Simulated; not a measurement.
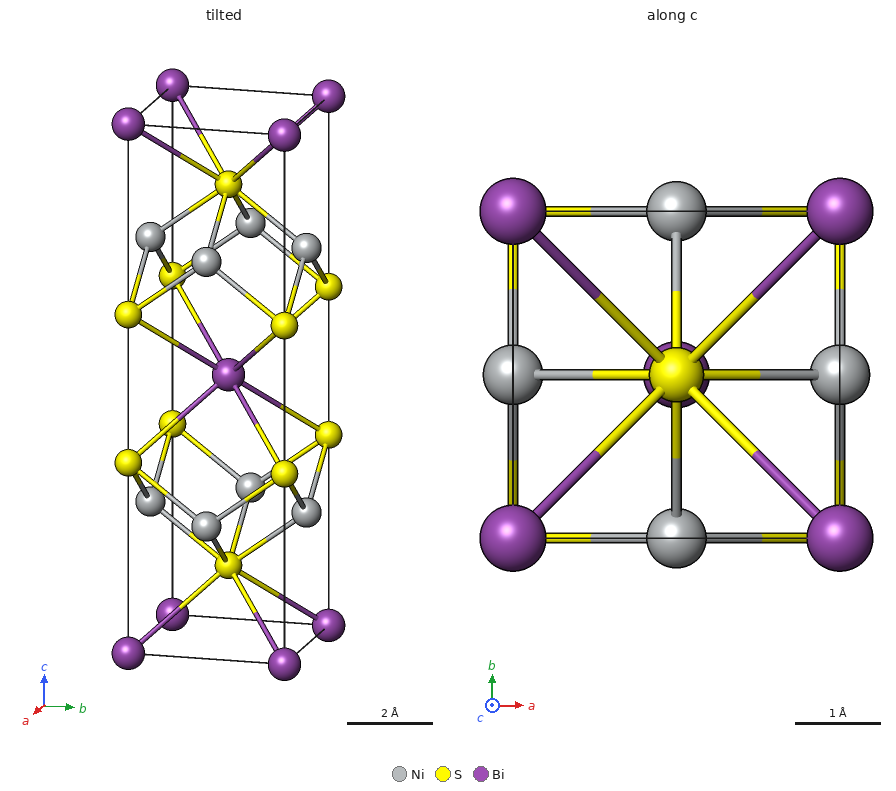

Ball-and-stick representation of a periodic structure, projected slightly off an axis and along the c axis. Atoms at the boundary of the conventional unit cell (the box) are drawn once for each face, edge or corner they touch. Cell: a = 3.85 Å, b = 3.85 Å, c = 12.98 Å, α = 90.00°, β = 90.00°, γ = 90.00°.

Provenance: a generated cell, made by putting these elements into a known structure type (the compound may or may not exist in this form); not relaxed. The program was used for an electronic-structure calculation on it.

### Give a description of the structure.

Its composition is Ni2BiS2. Its lattice is body-centred tetragonal, its space group I4/mmm (No. 139). The arrangement is known as ThCr₂Si₂ type. The cell has 10 atoms, namely 4 Ni, 2 Bi, 4 S. Counting atoms within bonding range gives coordination numbers of Ni 4, Bi 8 and S 8. Not all metal-metal contacts are counted.

Electronic-structure method: DFT, PAW plane waves, r2SCAN, spin-orbit. Parameters: an energy cutoff of 500 eV, k-points about 0.34 Å⁻¹ apart, Fermi-Dirac smearing of 0.1 eV, spinor wavefunctions.

### Which atoms carry magnetic moments in this run, and how do they order?

The state reached is ferromagnetic. Sizes: Ni 0.9 μB; net moment 1.9 μB in the run's cell of 5 atoms.

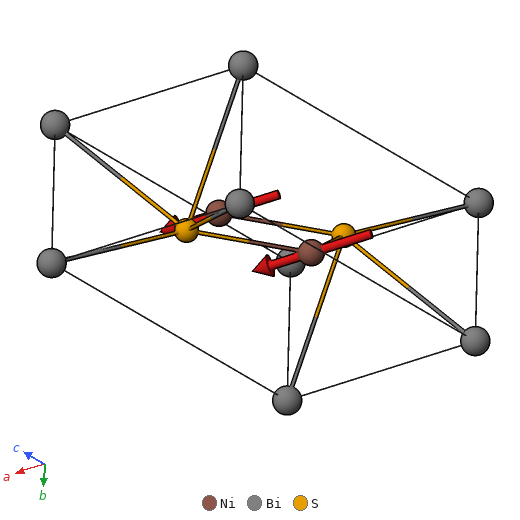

Site moments above 0.25 μB as arrows, small induced ones on non-metal atoms left out (red along the largest or up, blue against, purple across). The run's cell of 5 atoms is drawn, so axes and origin can differ from the first picture.

### Is the electronic structure metallic or gapped?

A metal: bands cross the Fermi level.

### List the Bader charges.

Ni +0.50 e; Bi +0.71 e; S -0.86 e.

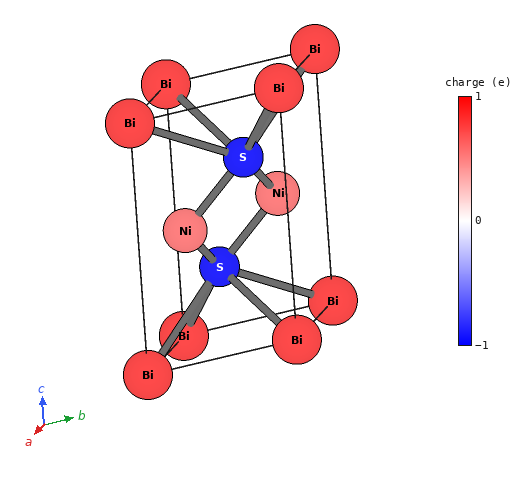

The atoms coloured by those charges. The run's cell of 5 atoms is drawn, so axes and origin can differ from the first picture.

### Is this an equilibrium geometry for the method given?

No. The largest force is 1.44 eV/Å, on S. The pressure is -8.0 GPa, so the cell would contract.

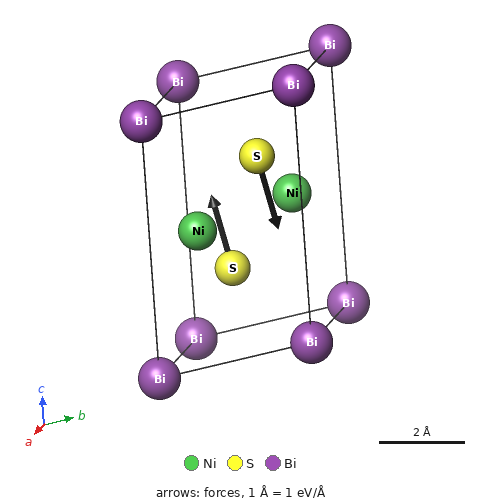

The forces as arrows. The run's cell of 5 atoms is drawn, so axes and origin can differ from the first picture.

Run time: the run behind this (5 atoms in its input) took 2 min of wall time on 2 threads (processor not recorded). The program was a development build.
